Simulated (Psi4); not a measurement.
# GaClF (SMILES [F][Ga][Cl]): UBP86/def2-SVP (density fitting with cc-pvqz-jkfit, sweep point 5)

What is the vertical ionisation energy of GaClF at UBP86/def2-SVP (density fitting with cc-pvqz-jkfit, sweep point 5)? 

Program for the calculation: Psi4 1.11.

2 further runs of the same task are left out: 2 for a known fault of the program.

**1. The structure to begin with**

GaClF: 3 atoms, total charge 0, spin state doublet. As SMILES, `[F][Ga][Cl]`. The shape is that of a PBE0-D4/def2-TZVP optimisation.

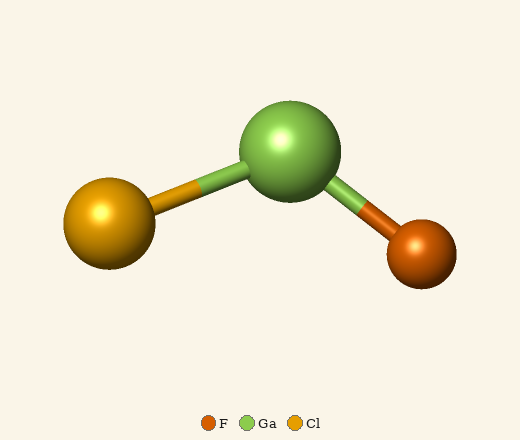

Viewed from a chosen angle; fluorine orange, gallium green, chlorine amber.

**2. A single-point energy at UBP86/def2-SVP (density fitting with cc-pvqz-jkfit, sweep point 5)**

Input file clfga.dat:

```
memory 1.6 GB

molecule {
  0 2
  F     -2.68548980     0.55916996    -1.42636528
  Ga     0.12547781     1.22756609     0.21202727
  Cl     2.53960294    -1.90919030     1.18920465
  units au
  symmetry c1
}

set {
  basis                def2-SVP
  reference            uks
  puream               true
  scf_type             df
  dft_radial_points    99
  dft_spherical_points 590
  df_basis_scf         cc-pvqz-jkfit
  maxiter              150
}

energy('bp86')
```

On the command line:

```sh
$ psi4 -n 1 clfga.dat clfga.out
```

clfga.out:

```text
[...]
  Running in c1 symmetry.
[...]
  Nuclear repulsion =  237.378679143771194
[...]
  Multiplicity = 2
[...]
  Nalpha       = 29
  Nbeta        = 28
[...]
    Number of basis functions: 64
[...]
   @DF-UKS iter   1: -2482.63548249518999   -1.16590e+00   4.11970e-02 DIIS/ADIIS
[...]
   @DF-UKS iter  12: -2484.79272955560600   -2.17960e-09   9.82069e-08 DIIS
[...]
   @S^2 Observed:                7.516235203E-01
[...]
    Orbital Energies [Eh]
    ---------------------
    Alpha Occupied:
       1A   -371.065014     2A   -100.705601     3A    -45.383067
       4A    -40.239008     5A    -40.237282     6A    -40.235977
       7A    -24.264186     8A     -9.189713     9A     -7.018632
      10A     -7.010828    11A     -7.010170    12A     -5.317281
      13A     -3.649663    14A     -3.644890    15A     -3.641740
      16A     -1.027396    17A     -0.796603    18A     -0.782646
      19A     -0.780743    20A     -0.780737    21A     -0.773880
      22A     -0.734000    23A     -0.433929    24A     -0.367147
      25A     -0.341996    26A     -0.338696    27A     -0.299405
      28A     -0.295602    29A     -0.226925
    Alpha Virtual:
[...]
  @DF-UKS Final Energy: -2484.79272955560600
   => Energetics <=
    Nuclear Repulsion Energy =            237.3786791437711940
    One-Electron Energy =               -3931.1124760523634905
    Two-Electron Energy =                1323.0215447224704803
    DFT Exchange-Correlation Energy =    -114.0804773694838872
    Empirical Dispersion Energy =           0.0000000000000000
    VV10 Nonlocal Energy =                  0.0000000000000000
    Total Energy =                      -2484.7927295556060017
[...]
 Multipole Moments:
 ------------------------------------------------------------------------------------
     Multipole            Electronic (a.u.)      Nuclear  (a.u.)        Total (a.u.)
 ------------------------------------------------------------------------------------
 L = 1.  Multiply by 2.5417464519 to convert [e a0] to [Debye]
 Dipole X            :         -1.0547745            1.4061565            0.3513821
 Dipole Y            :          3.1592466           -2.5881039            0.5711427
 Dipole Z            :         -0.0000000           -0.0000000           -0.0000000
 Magnitude           :                                                    0.6705769
[...]
```

Wall time 5.7 s (1 thread of Intel Xeon Platinum 8488C (Sapphire Rapids), shared host); peak memory 0.46 GiB.

**3. The singlet cation at the same level**

Input file job.in:

```
memory 1.6 GB

molecule mol {
  1 1
  F     -2.68548980     0.55916996    -1.42636528
  Ga     0.12547781     1.22756609     0.21202727
  Cl     2.53960294    -1.90919030     1.18920465
  units au
  symmetry c1
}

set puream true
set scf_type df
set dft_radial_points 99
set dft_spherical_points 590
set df_basis_scf cc-pvqz-jkfit

e, wfn = energy('bp86/def2-SVP', return_wfn=True)
print_variables()
```

On the command line:

```sh
$ psi4 job.in job.out -n 1
```

job.out:

```text
[...]
  Running in c1 symmetry.
[...]
  Nuclear repulsion =  237.378679143771194
[...]
  Multiplicity = 1
[...]
  Nalpha       = 28
  Nbeta        = 28
[...]
    Number of basis functions: 64
[...]
   @DF-RKS iter   1: -2481.96736247954004   -4.97781e-01   4.19765e-02 ADIIS/DIIS
[...]
   @DF-RKS iter  13: -2484.43807499294053   -3.23507e-08   4.77206e-07 DIIS
[...]
    Orbital Energies [Eh]
    ---------------------
    Doubly Occupied:
       1A   -371.383358     2A   -100.983171     3A    -45.698516
       4A    -40.554535     5A    -40.553586     6A    -40.550955
       7A    -24.536733     8A     -9.464599     9A     -7.296914
      10A     -7.283886    11A     -7.283605    12A     -5.633136
      13A     -3.964150    14A     -3.962488    15A     -3.955719
      16A     -1.288927    17A     -1.101850    18A     -1.095936
      19A     -1.094356    20A     -1.091617    21A     -1.082932
      22A     -0.997818    23A     -0.692487    24A     -0.623849
      25A     -0.593757    26A     -0.591838    27A     -0.544172
      28A     -0.541334
[...]
  @DF-RKS Final Energy: -2484.43807499294053
   => Energetics <=
    Nuclear Repulsion Energy =            237.3786791437711940
    One-Electron Energy =               -3914.6208010677437414
    Two-Electron Energy =                1306.5266623456077468
    DFT Exchange-Correlation Energy =    -113.7226154145756851
    Empirical Dispersion Energy =           0.0000000000000000
    VV10 Nonlocal Energy =                  0.0000000000000000
    Total Energy =                      -2484.4380749929405283
[...]
 Multipole Moments:
 ------------------------------------------------------------------------------------
     Multipole            Electronic (a.u.)      Nuclear  (a.u.)        Total (a.u.)
 ------------------------------------------------------------------------------------
 L = 1.  Multiply by 2.5417464519 to convert [e a0] to [Debye]
 Dipole X            :         -0.7479040            1.4061565            0.6582525
 Dipole Y            :          3.7141703           -2.5881039            1.1260664
 Dipole Z            :         -0.0000000           -0.0000000           -0.0000000
 Magnitude           :                                                    1.3043473
[...]
```

Run time: 4.5 s. Hardware: 1 thread of Intel Xeon Platinum 8488C (Sapphire Rapids), shared host; peak memory 0.46 GiB.

**4. What came out**

Level: UBP86/def2-SVP (density fitting with cc-pvqz-jkfit, sweep point 5).

| quantity | value |
| --- | --- |
| doublet GaClF: total energy | -2484.79273 Eh |
| doublet GaClF: dipole moment | 1.70 D |
| doublet GaClF: HOMO energy (highest over α and β) | -6.17 eV |
| doublet GaClF: LUMO energy (lowest over α and β) | -5.09 eV |
| doublet GaClF: ⟨S²⟩ | 0.752 |
| singlet cation: total energy | -2484.43807 Eh |
| singlet cation: HOMO energy | -14.73 eV |
| singlet cation: LUMO energy | -13.08 eV |
| singlet cation: HOMO–LUMO gap | 1.66 eV |
| vertical ionisation energy (to the singlet cation) | 9.651 eV |

**Reading.** The vertical ionisation energy comes to 9.65 eV (223 kcal/mol). Only the singlet of the ionised species was computed; a triplet could lie lower.
